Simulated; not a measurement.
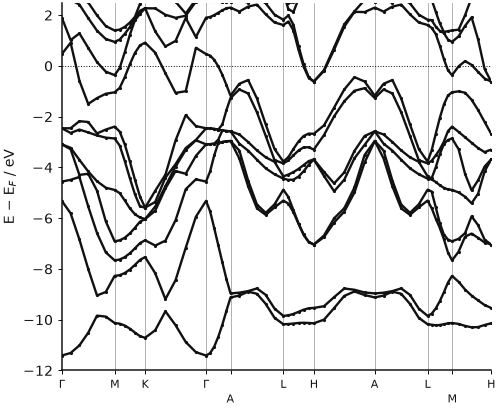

Band structure. Energies are counted from the Fermi level. The path runs straight from each named point to the next. The path has few k points, so lines between them are rough.

> Which Bravais lattice do the labels of the path belong to?

A hexagonal (primitive) lattice: the path Γ–M–K–Γ–A–L–H–A–L–M–H runs through the special points of its Brillouin zone.

The material is GePbS2, space group P-3m1 (No. 164), 4 atoms in the cell.

Level of theory: DFT with PBE, PAW plane waves, no spin polarisation, 11×11×5 k mesh, 420 eV cutoff, Fermi-Dirac smearing of 0.1 eV.

> Is there a gap at the Fermi level?

A metal: bands cross the Fermi level along this path.

> Which levels at Γ lie nearest to the Fermi level?

At Γ the nearest levels lie 2.46 eV below and 0.47 eV above the Fermi level.

The structure was built from a prototype or by substitution, so it need not be a known phase. The atoms aren't at rest in this cell (largest force 2.8 eV/Å), so the relaxed material can differ. The cell is at 29 GPa in this functional. Spin-orbit coupling is left out, which matters for Pb.

Timing: the run behind this (4 atoms in its input) took 32 s of wall time on one thread (processor not recorded). The program was a development build.
